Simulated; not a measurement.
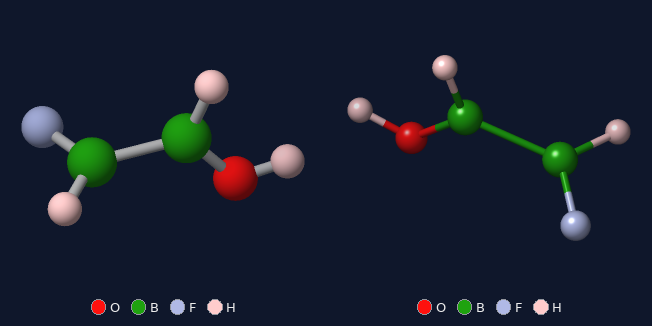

Source: calculation with the program.

Both panels show the same species.

Count the atoms of each element.

Answer. B₂FH₃O, 7 atoms: 2 boron, 1 fluorine, 3 hydrogen and 1 oxygen.

Give a SMILES string for it.

Answer. OBBF

Which point group does it belong to?

Answer. C1.

The PBE0-D4/def2-TZVP relaxation behind this (7 atoms in its input) took 16 s of wall time on 2 threads of Arm Neoverse V2. The host was shared, so the time is rough. The program was a development build.
